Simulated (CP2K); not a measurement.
# 4-formylpyridine: C 1s absorption

4-formylpyridine (C₆H₅NO) as a free molecule: its C 1s excitations, computed by linear-response time-dependent DFT in CP2K (PBE with 45 % exact exchange, aug-cc-pVDZ basis) at a relaxed geometry; the core level is corrected by the GW2X method. Each line is drawn as a Gaussian of 0.5 eV full width. Dashed lines mark the ionisation thresholds.

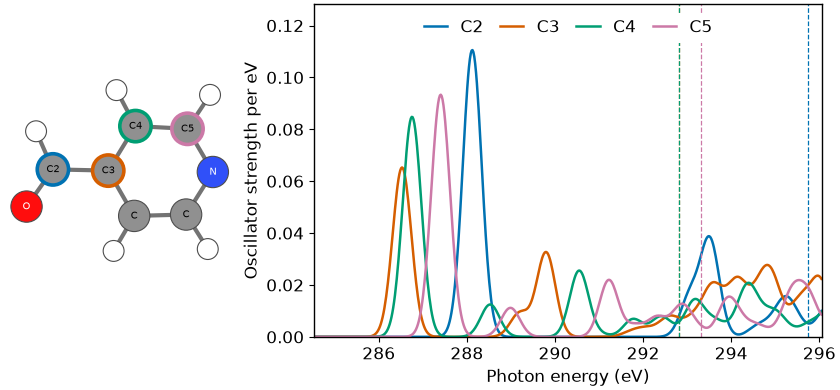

The first maxima lie at 286.5 eV for C3 (bonded to three C), 286.8 eV for C4 (bonded to two C and H), 287.4 eV for C5 (bonded to C, N and H) and 288.1 eV for C2 (bonded to C, O and H). The level of C2 is the deepest: its ionisation energy, 295.7 eV, exceeds that of C3 by 2.9 eV. C4 and C5 stand for several atoms each with the same bonds; the curves are for one atom. C 1s lines computed in this way lie anywhere from about right to 2.5 eV too high, depending on the molecule; vibrations are left out. Past the threshold the finite basis replaces the continuum by separate lines, which shouldn't be read one by one.

Run time: 52 s on 2 threads of Arm Neoverse V1, shared host (CP2K, core-level spectrum, PBEh(45%), all-electron, C6H5NO, 13 atoms, basis aug-cc-pVDZ).
